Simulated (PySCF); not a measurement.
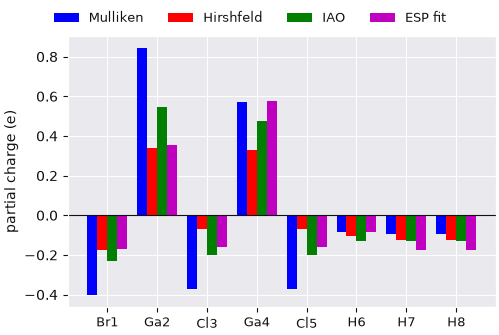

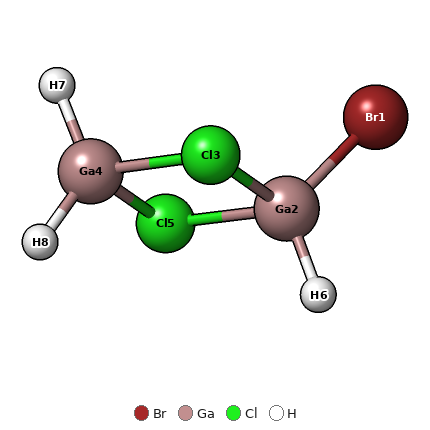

Atomic charges of Ga₂H₃BrCl₂, SMILES [Br][GaH-]1[Cl+][GaH2-][Cl+]1, singlet by 4 schemes, PBE0/pcSseg-1, PySCF 2.14.0, at a GFN2-xTB geometry (no frequency check).

Question: On which atom do the schemes disagree most?

Answer: On Ga2: Mulliken 0.84, Hirshfeld 0.34, IAO 0.54, ESP fit 0.35 e.

Question: Which scheme gives the smallest charges overall?

Answer: Hirshfeld: mean absolute charge Hirshfeld 0.17, ESP fit 0.23, IAO 0.25, Mulliken 0.35 e.

Caveats: the tight-binding geometry is rougher than a DFT one and adds to the error.

Time and hardware: the PBE0/pcSseg-1 NMR shielding run behind this (8 atoms in its input) took 24 s on one thread of Arm Neoverse V2, with a peak memory of 0.93 GiB. The host was shared, so the time is rough.
